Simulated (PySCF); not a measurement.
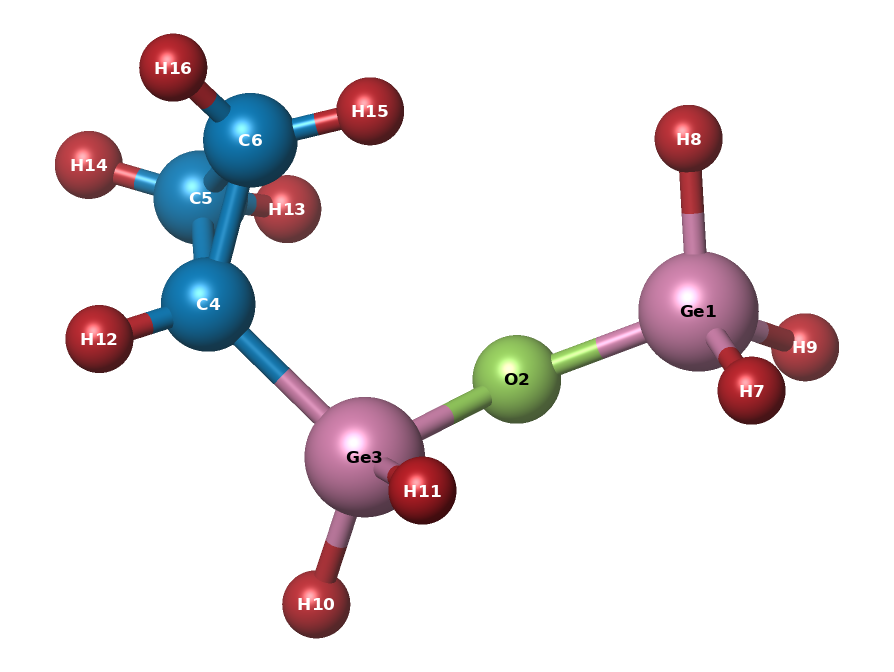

Computed geometry: PBE0-D3(BJ)/def2-SVP optimisation. No frequency run is at hand to confirm it as a minimum. Level of theory: delta-SCF UKS SCAN, pcX-2 on the ionised atom, pcseg-1 elsewhere, spin-free X2C (PySCF 2.14.0).

Give the core-electron binding energies (to vacuum) of O2 1s, C4 1s, C5 1s.

| atom | level | binding energy (eV) |
| --- | --- | --- |
| O2 | 1s | 536.7 |
| C4 | 1s | 290.2 |
| C5 | 1s | 290.5 |

Run time: the PySCF run behind this (16 atoms in its input) took 42 s of wall time on one thread (processor not recorded).
